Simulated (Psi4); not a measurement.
# A workflow on [C3H3]− (SMILES C#C[CH2-])

Aim: a structure relaxation (PBE/STO-3G), then vibrational wavenumbers, then the vertical excitations (TD-PBE/STO-3G) of [C3H3]−. 

Program for the calculation: Psi4 1.11.

### Step 1. The molecule

[C3H3]− has 6 atoms, charge -1, and is taken as a singlet. SMILES: `C#C[CH2-]`. Geometry: relaxed at GFN2-xTB. The run starts from this shape.

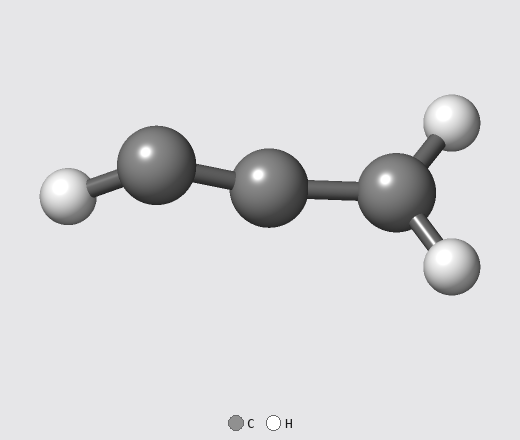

The structure, seen from a chosen angle (carbon grey, hydrogen white).

### Step 2. A structure relaxation at PBE/STO-3G (density fitting) (run 1)

Input file c3h3.py:

```python
import psi4

psi4.set_memory(1600000000)
psi4.set_num_threads(1)
psi4.set_output_file('psi4.out', False)

m = psi4.geometry("""
-1 1
C     -2.11679562    -1.85650474    -0.86623156
C     -0.47793063    -0.26155699    -0.23871020
C      1.54670304     0.90022773     0.75626840
H     -3.80507694    -1.60600264    -2.02270615
H      3.34447509     1.03819664    -0.24719507
H      1.50862506     1.78565891     2.61861239
units au
""")

psi4.set_options({
    'reference': 'rks',
    'geom_maxiter': 60,
})

result, w = psi4.optimize("pbe/STO-3G", return_wfn=True)
print(f'total energy {result:.8f} hartree = {result * 27.211386:.5f} eV')
print(m.to_string(dtype='xyz', units='Angstrom'))
```

Launch:

```sh
$ python c3h3.py
```

psi4.out:

```text
Psi4 1.11 release

gradient() will perform analytic gradient computation.

   => Loading Basis Set <=

    Name: STO-3G
    Role: ORBITAL
    Keyword: BASIS

         ---------------------------------------------------------
                                   SCF
                              RKS Reference
                        1 Threads,   1525 MiB Core
         ---------------------------------------------------------

  ==> Geometry <==

    Molecular point group: c1
    Full point group: C1

    Geometry (in Bohr), charge = -1, multiplicity = 1:

       Center              X                  Y                   Z               Mass
    ------------   -----------------  -----------------  -----------------  -----------------
         C           -1.821587300750    -1.513464420844    -0.768017844682    12.000000000000
         C           -0.182722310750     0.081483329156    -0.140496484682    12.000000000000
         C            1.841911359250     1.243268049156     0.854482115318    12.000000000000
         H           -3.509868620750    -1.262962320844    -1.924492434682     1.007825032230
         H            3.639683409250     1.381236959156    -0.148981354682     1.007825032230
         H            1.803833379250     2.128699229156     2.716826105318     1.007825032230

  Running in c1 symmetry.

  Rotational constants: A =      7.08356  B =      0.32481  C =      0.31838 [cm^-1]
  Rotational constants: A = 212359.84929  B =   9737.43282  C =   9544.88540 [MHz]
  Nuclear repulsion =   53.360251178884340

  Charge       = -1
  Multiplicity = 1
  Electrons    = 22
  Nalpha       = 11
  Nbeta        = 11

  ==> Algorithm <==

  SCF Algorithm Type is DF.
  DIIS enabled.
  MOM disabled.
  Fractional occupation disabled.
  Guess Type is SAD.
  Energy threshold   = 1.00e-08
  Density threshold  = 1.00e-08
  Integral threshold = 1.00e-12

  ==> Primary Basis <==

  Basis Set: STO-3G
    Blend: STO-3G
    Number of shells: 12
    Number of basis functions: 18
    Number of Cartesian functions: 18
    Spherical Harmonics?: true
    Max angular momentum: 1

  ==> DFT Potential <==

   => LibXC <=

    Version 7.1.2

   => Composite Functional: PBE <=

    PBE GGA Exchange-Correlation Functional

    Deriv               =              1
    GGA                 =           TRUE
    Meta                =          FALSE

    Exchange Hybrid     =          FALSE
    MP2 Hybrid          =          FALSE

   => Exchange Functionals <=

    1.0000     XC_GGA_X_PBE

   => Correlation Functionals <=

    1.0000     XC_GGA_C_PBE

   => LibXC Density Thresholds  <==

    XC_GGA_C_PBE:  1.00E-12
    XC_GGA_X_PBE:  1.00E-15

   => Molecular Quadrature <=

    Radial Scheme          =       TREUTLER
    Pruning Scheme         =           NONE
    Nuclear Scheme         =       TREUTLER

    Blocking Scheme        =         OCTREE
    BS radius alpha        =              1
    Pruning alpha          =              1
    Radial Points          =             75
    Spherical Points       =            302
    Total Points           =         128592
    Total Blocks           =           1019
    Max Points             =            256
    Max Functions          =             18
    Weights Tolerance      =       1.00E-15

   => Loading Basis Set <=

    Name: (STO-3G AUX)
    Role: JKFIT
    Keyword: DF_BASIS_SCF

  ==> Integral Setup <==

  DFHelper Memory: AOs need 0.001 GiB; user supplied 1.055 GiB.
  SCF_SUBTYPE=INCORE selected. In-core MEM_DF algorithm will be used.
  Using in-core AOs.

  ==> MemDFJK: Density-Fitted J/K Matrices <==

    J tasked:                   Yes
    K tasked:                    No
    wK tasked:                   No
    Memory [MiB]:              1080
    Algorithm:                 Core
    Schwarz Cutoff:           1E-12
    Mask sparsity (%):       0.6173
    Fitting Condition:        1E-10

   => Auxiliary Basis Set <=

  Basis Set: (STO-3G AUX)
    Blend: DEF2-UNIVERSAL-JKFIT
    Number of shells: 93
    Number of basis functions: 279
    Number of Cartesian functions: 327
    Spherical Harmonics?: true
    Max angular momentum: 4

  Cached 100.0% of DFT collocation blocks in 0.062 [GiB].

  Minimum eigenvalue in the overlap matrix is 1.6168167409E-01.
  Reciprocal condition number of the overlap matrix is 7.4675007587E-02.
    Using symmetric orthogonalization.

  ==> Pre-Iterations <==

  SCF Guess: Superposition of Atomic Densities via on-the-fly atomic UHF (no occupation information).

   -------------------------
    Irrep   Nso     Nmo
   -------------------------
     A         18      18
   -------------------------
    Total      18      18
   -------------------------

  ==> Iterations <==

                           Total Energy        Delta E     RMS |[F,P]|

   @DF-RKS iter SAD:  -113.24234817146179   -1.13242e+02   0.00000e+00
   @DF-RKS iter   1:  -114.25394047273316   -1.01159e+00   1.10986e-02 ADIIS/DIIS
   @DF-RKS iter   2:  -114.12356411072716    1.30376e-01   2.81363e-02 ADIIS/DIIS
   @DF-RKS iter   3:  -114.27481767320128   -1.51254e-01   6.49181e-03 ADIIS/DIIS
   @DF-RKS iter   4:  -114.28317629823702   -8.35863e-03   2.15628e-03 ADIIS/DIIS
   @DF-RKS iter   5:  -114.28427745313634   -1.10115e-03   2.89362e-04 ADIIS/DIIS
   @DF-RKS iter   6:  -114.28429415615095   -1.67030e-05   8.31483e-06 DIIS
   @DF-RKS iter   7:  -114.28429417610862   -1.99577e-08   1.08513e-06 DIIS
   @DF-RKS iter   8:  -114.28429417647729   -3.68672e-10   2.04906e-07 DIIS
   @DF-RKS iter   9:  -114.28429417649015   -1.28608e-11   1.50265e-08 DIIS
   @DF-RKS iter  10:  -114.28429417649016   -1.42109e-14   1.59667e-09 DIIS
  Energy and wave function converged.

[... 32 lines left out ...]
    One-Electron Energy =                -266.4334930762685190
[... 3 lines left out ...]
    VV10 Nonlocal Energy =                  0.0000000000000000
[... 17 lines left out ...]
 Dipole Z            :         -0.4020034            0.3191590           -0.0828444
[... 131 lines left out ...]
	   Step    Total Energy     Delta E     Max Force     RMS Force      Max Disp      RMS Disp   ~
[... 127 lines left out ...]
   @DF-RKS iter   0:  -114.28724771963806   -1.14287e+02   5.77123e-03
[... 3 lines left out ...]
   @DF-RKS iter   4:  -114.28734287320304   -1.99224e-04   3.72338e-04 ADIIS/DIIS
[... 3 lines left out ...]
   @DF-RKS iter   8:  -114.28737023108781   -3.70903e-11   4.89457e-08 DIIS
[... 14 lines left out ...]
  @DF-RKS Final Energy:  -114.28737023108860
[... 6 lines left out ...]
    DFT Exchange-Correlation Energy =     -17.6542376017667095
[... 17 lines left out ...]
 Dipole X            :         -0.8721797            0.9500308            0.0778511
[... 95 lines left out ...]
	                                 ==> Convergence Check <==
[... 81 lines left out ...]
    Weights Tolerance      =       1.00E-15
[... 23 lines left out ...]
   @DF-RKS iter   2:  -114.27981451126286    7.43700e-03   6.06326e-03 ADIIS/DIIS
[... 3 lines left out ...]
   @DF-RKS iter   6:  -114.28782740318141   -1.51526e-08   1.04523e-06 DIIS
[... 3 lines left out ...]
  Energy and wave function converged.
[... 17 lines left out ...]
    One-Electron Energy =                -264.6827002365901080
[... 3 lines left out ...]
    VV10 Nonlocal Energy =                  0.0000000000000000
[... 17 lines left out ...]
 Dipole Z            :         -0.2810434            0.2400020           -0.0410414
[... 100 lines left out ...]
	   Step    Total Energy     Delta E     Max Force     RMS Force      Max Disp      RMS Disp
[... 96 lines left out ...]
   @DF-RKS iter   0:  -114.28729985640950   -1.14287e+02   2.33930e-03
[... 3 lines left out ...]
   @DF-RKS iter   4:  -114.28790576926787   -6.44318e-05   1.30082e-04 ADIIS/DIIS
[... 3 lines left out ...]
   @DF-RKS iter   8:  -114.28790952903864   -1.01466e-11   2.37050e-08 DIIS
[... 14 lines left out ...]
  @DF-RKS Final Energy:  -114.28790952903890
[... 6 lines left out ...]
    DFT Exchange-Correlation Energy =     -17.6580563275209954
[... 17 lines left out ...]
 Dipole X            :         -0.8000392            0.9578077            0.1577685
[... 95 lines left out ...]
	                                 ==> Convergence Check <==
[... 81 lines left out ...]
    Weights Tolerance      =       1.00E-15
[... 23 lines left out ...]
   @DF-RKS iter   2:  -114.28791970843994    2.34715e-06   2.26553e-04 ADIIS/DIIS
[... 3 lines left out ...]
   @DF-RKS iter   6:  -114.28793071870216   -1.28077e-09   3.31418e-07 DIIS
[... 9 lines left out ...]
    Final Occupation by Irrep:
[... 11 lines left out ...]
    Two-Electron Energy =                 115.5828023324277467
[... 3 lines left out ...]
    Total Energy =                       -114.2879307187392612
[... 60 lines left out ...]
    Weights Tolerance      =       1.00E-15
[... 58 lines left out ...]
	  Convergence Criteria     1.00e-06 *    3.00e-04 *             o    1.20e-03 *             o
[... 95 lines left out ...]
   @DF-RKS iter   1:  -114.28795096461729   -8.97592e-05   2.26247e-04 ADIIS/DIIS
[... 3 lines left out ...]
   @DF-RKS iter   5:  -114.28796437370701   -1.50964e-07   7.26903e-07 DIIS
[... 25 lines left out ...]
    Final Occupation by Irrep:
[... 4 lines left out ...]

  @DF-RKS Final Energy:  -114.28796437396421

   => Energetics <=

    Nuclear Repulsion Energy =             52.4753764818921837
    One-Electron Energy =                -264.6899679898070872
    Two-Electron Energy =                 115.5833872917538798
    DFT Exchange-Correlation Energy =     -17.6567601578031805
    Empirical Dispersion Energy =           0.0000000000000000
    VV10 Nonlocal Energy =                  0.0000000000000000
    Total Energy =                       -114.2879643739642148

Computation Completed

Properties will be evaluated at   0.000000,   0.000000,   0.000000 [a0]

Properties computed using the SCF density matrix

 Multipole Moments:

 ------------------------------------------------------------------------------------
     Multipole            Electronic (a.u.)      Nuclear  (a.u.)        Total (a.u.)
 ------------------------------------------------------------------------------------

 L = 1.  Multiply by 2.5417464519 to convert [e a0] to [Debye]
 Dipole X            :         -0.8200476            0.9733529            0.1533053
 Dipole Y            :         -0.9622267            1.4270345            0.4648078
 Dipole Z            :         -0.2752572            0.2517230           -0.0235343
 Magnitude           :                                                    0.4900027

 ------------------------------------------------------------------------------------

	total time  =          1 seconds =       0.02 minutes

         ------------------------------------------------------------
                                   SCF GRAD
         ------------------------------------------------------------

  ==> Geometry <==

    Molecular point group: c1
    Full point group: C1

    Geometry (in Bohr), charge = -1, multiplicity = 1:

       Center              X                  Y                   Z               Mass
    ------------   -----------------  -----------------  -----------------  -----------------
         C           -1.852783081873    -1.591035765600    -0.770525177796    12.000000000000
         C           -0.156156430725     0.018677267535    -0.106149542841    12.000000000000
         C            1.844155163450     1.330767862421     0.834059135578    12.000000000000
         H           -3.475225468253    -0.963801986269    -1.974775600307     1.007825032230
         H            3.639177110518     1.545404144391    -0.193891445220     1.007825032230
         H            1.798107372484     2.294976151621     2.676083515991     1.007825032230

  Nuclear repulsion =   52.475376481892184

   => Molecular Quadrature <=

    Radial Scheme          =       TREUTLER
    Pruning Scheme         =           NONE
    Nuclear Scheme         =       TREUTLER

    Blocking Scheme        =         OCTREE
    BS radius alpha        =              1
    Pruning alpha          =              1
    Radial Points          =             75
    Spherical Points       =            302
    Total Points           =         128604
    Total Blocks           =           1027
    Max Points             =            256
    Max Functions          =             18
    Weights Tolerance      =       1.00E-15

  -Total Gradient:
     Atom            X                  Y                   Z
    ------   -----------------  -----------------  -----------------
       1       -0.000069359273     0.000187558355    -0.000020639329
       2        0.000038415620    -0.000300773877     0.000006182644
       3        0.000058612018     0.000204691232     0.000020766065
       4        0.000006138250    -0.000042927602    -0.000000775248
       5       -0.000012989252    -0.000015543430    -0.000018010701
       6       -0.000020184865    -0.000032246154     0.000012664701

	total time  =          1 seconds =       0.02 minutes

    			-----------------------------------------

    			 OPTKING 3.0: for geometry optimizations

    			        with contributions from

    			-----------------------------------------

	                            ===> Fragment 1 <==

	 Z (Atomic Numbers)          Masses                          Geom
	       6.000000            12.000000         -1.85278308 -1.59103577 -0.77052518
	       6.000000            12.000000         -0.15615643  0.01867727 -0.10614954
	       6.000000            12.000000          1.84415516  1.33076786  0.83405914
	       1.000000             1.007825         -3.47522547 -0.96380199 -1.97477560
	       1.000000             1.007825          3.63917711  1.54540414 -0.19389145
	       1.000000             1.007825          1.79810737  2.29497615  2.67608352

	 - Coordinate -           - BOHR/RAD -       - ANG/DEG -
	 R(1,2)           =         2.431278           1.286577
	 R(1,4)           =         2.115647           1.119552
	 R(2,3)           =         2.570374           1.360183
[... 9 lines of this table left out ...]
	 D(3,2,1,4)       =         3.136482         179.707191

	        --- Internal Coordinate Step in ANG or DEG, aJ/ANG or AJ/DEG ---
	-------------------------------------------------------------------------------
	           Coordinate      Previous         Force          Change          New
	           ----------      --------        ------          ------        ------
	               R(1,2)       1.28658        0.00037        0.00013       1.28671
	               R(1,4)       1.11955        0.00014        0.00010       1.11965
	               R(2,3)       1.36018       -0.00087       -0.00014       1.36005
[... 9 lines of this table left out ...]
	           D(3,2,1,4)     179.70719       -0.00000        0.00146     179.70865
	-------------------------------------------------------------------------------

	                                 ==> Convergence Check <==

	Measures of convergence in internal coordinates in au.

	Criteria marked as inactive (o), active & met (*), and active & unmet ( ).

	----------------------------------------------------------------------------------------------
	   Step    Total Energy     Delta E     Max Force     RMS Force      Max Disp      RMS Disp
	----------------------------------------------------------------------------------------------
	  Convergence Criteria     1.00e-06 *    3.00e-04 *             o    1.20e-03 *             o
	----------------------------------------------------------------------------------------------
	     6    -114.28796437   -3.37e-05      2.69e-04 *    8.66e-05 o    1.17e-03 *    5.60e-04 o  ~
	----------------------------------------------------------------------------------------------

Next Geometry in Ang
	Fragment 1 (Ang)

	    C  -0.9802865195  -0.8422356755  -0.4077240851
	    C  -0.0828159017   0.0102535462  -0.0564135901
	    C   0.9758399144   0.7038820017   0.4414345200
	    H  -1.8389113734  -0.5098599211  -1.0448364870
	    H   1.9257248752   0.8178164525  -0.1025023928
	    H   0.9515257993   1.2145190237   1.4160040710

    Final optimized geometry and variables:
    Molecular point group: c1
    Full point group: C1

    Geometry (in Bohr), charge = -1, multiplicity = 1:

    C           -1.852783081873    -1.591035765600    -0.770525177796
    C           -0.156156430725     0.018677267535    -0.106149542841
    C            1.844155163450     1.330767862421     0.834059135578
    H           -3.475225468253    -0.963801986269    -1.974775600307
    H            3.639177110518     1.545404144391    -0.193891445220
    H            1.798107372484     2.294976151621     2.676083515991

[set-up sections that repeat, and orbital energies of the middle runs, are left out above]
```

The script printed:

```text
Optimizer: Optimization complete!
total energy -114.28796437 hartree = -3109.93391 eV
6
-1 1 C3H3
C                    -0.980450583242    -0.841939868516    -0.407744364337
C                    -0.082634424439     0.009883584337    -0.056171918995
C                     0.975884885437     0.704212025485     0.441365086899
H                    -1.839010119739    -0.510022046732    -1.045006243869
H                     1.925769592478     0.817792654487    -0.102602934154
H                     0.951517443856     1.214449078469     1.416122410512
```

Wall time 15 s (1 thread of Intel Xeon at 2.60GHz (Ice Lake), shared host); peak memory 0.31 GiB.

Steps, from the record of the run:

```csv
step,energy from the first frame kept (eV),largest force (eV/Å)
0,0.0000,1.8192
1,-0.0837,0.3753
2,-0.0961,0.4157
3,-0.0984,0.1163
4,-0.0990,0.1273
5,-0.0999,0.0156
```

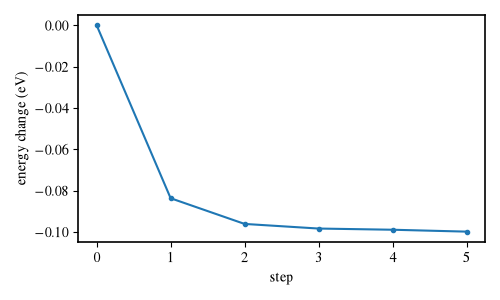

Energy along the run.

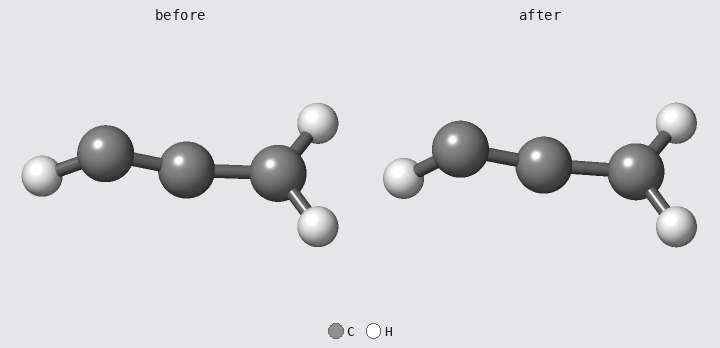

Before and after, at one scale.

After the run. Bond lengths: C1–C2 1.287 Å, C2–C3 1.360 Å, C1–H4 1.120 Å, C3–H5 1.100 Å, C3–H6 1.100 Å. Angles: C1–C2–C3 168.8°, C2–C1–H4 119.6°, C2–C3–H5 122.9°, C2–C3–H6 122.9°, H5–C3–H6 114.1°.

### Step 3. The harmonic vibrations at PBE/STO-3G (density fitting) (run 2)

Input file c3h3.inp:

```
memory 1600 MB

molecule {
  -1 1
  C     -1.136668    -1.023469    -0.459717
  C     -0.238852    -0.171646    -0.108144
  C      0.819667     0.522683     0.389393
  H     -1.995228    -0.691551    -1.096979
  H      1.769552     0.636264    -0.154575
  H      0.795300     1.032920     1.364150
  units angstrom
}

set globals {
  basis                      STO-3G
  t                          400.0
  rotational_symmetry_number 1
}

result = frequencies("pbe")
```

Launch:

```sh
$ psi4 -n 1 c3h3.inp c3h3.out
```

c3h3.out, cut to the lines that bear on the results:

```text
[...]
  Running in c1 symmetry.
[...]
  Nuclear repulsion =   52.475377505479479
[...]
  Multiplicity = 1
[...]
  Nalpha       = 11
  Nbeta        = 11
[...]
    Number of basis functions: 18
[...]
   @DF-RKS iter   1:  -114.25281498775297   -1.08708e+00   1.17923e-02 ADIIS/DIIS
[...]
   @DF-RKS iter  10:  -114.28796163417994   -2.13163e-13   8.42401e-10 DIIS
[...]
  @DF-RKS Final Energy:  -114.28796163417994
   => Energetics <=
    Nuclear Repulsion Energy =             52.4837439049819778
    One-Electron Energy =                -264.7054207200207543
    Two-Electron Energy =                 115.5910903321493066
    DFT Exchange-Correlation Energy =     -17.6573751512904593
    Empirical Dispersion Energy =           0.0000000000000000
    VV10 Nonlocal Energy =                  0.0000000000000000
    Total Energy =                       -114.2879616341799363
[...]
  -Total Gradient:
     Atom            X                  Y                   Z
    ------   -----------------  -----------------  -----------------
       1       -0.000058745906     0.000150053885    -0.000062533157
       2        0.000002926396    -0.000264853679     0.000081823247
       3        0.000441425664     0.000663706093     0.000572468527
       4       -0.000011107346    -0.000030740144     0.000019408367
       5       -0.000508031091     0.000024735369     0.000488070845
       6        0.000134154629    -0.000542159900    -0.001099060765
[...]
  ==> Harmonic Vibrational Analysis <==
[...]
  Freq [cm^-1]                 383.6183            443.1982            497.0138
[...]
  IR activ [km/mol]             0.2763             59.2522             13.1713
[...]
  Freq [cm^-1]                 858.3882            946.3503           1125.5331
[...]
  IR activ [km/mol]            182.5440             0.3133              0.7273
[...]
  Freq [cm^-1]                1170.6668           1642.4917           2093.6871
[...]
  IR activ [km/mol]             0.1378              9.3379             130.8102
[...]
  Freq [cm^-1]                3122.4178           3226.6317           3339.7139
[...]
  IR activ [km/mol]            98.8787             17.3198             51.2087
[...]
  Total E_0, Enthalpy at 0 [K]                                                         -114.24502157 [Eh]
[...]
  Total H, Enthalpy at  400.00 [K]                                                     -114.23786482 [Eh]
[...]
  Total G, Gibbs energy at  400.00 [K]                                                 -114.27904649 [Eh]
[...]
```

The script printed:

```text
Warning: used thermodynamics relations inappropriate for low-frequency modes: ['383.6183' '443.1982' '497.0138']
```

It took 80 s on 1 thread of Intel Xeon at 2.60GHz (Ice Lake), shared host; peak memory 0.29 GiB.

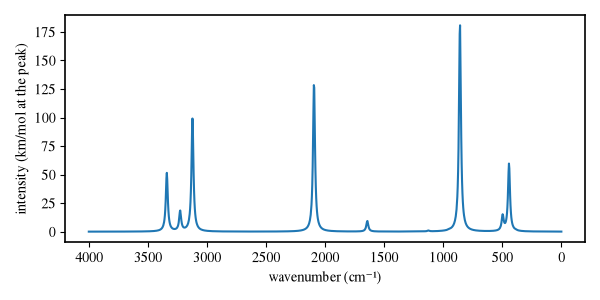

Harmonic infrared spectrum, unscaled, lines broadened by 10 cm⁻¹.

[end of part 1 of 2]
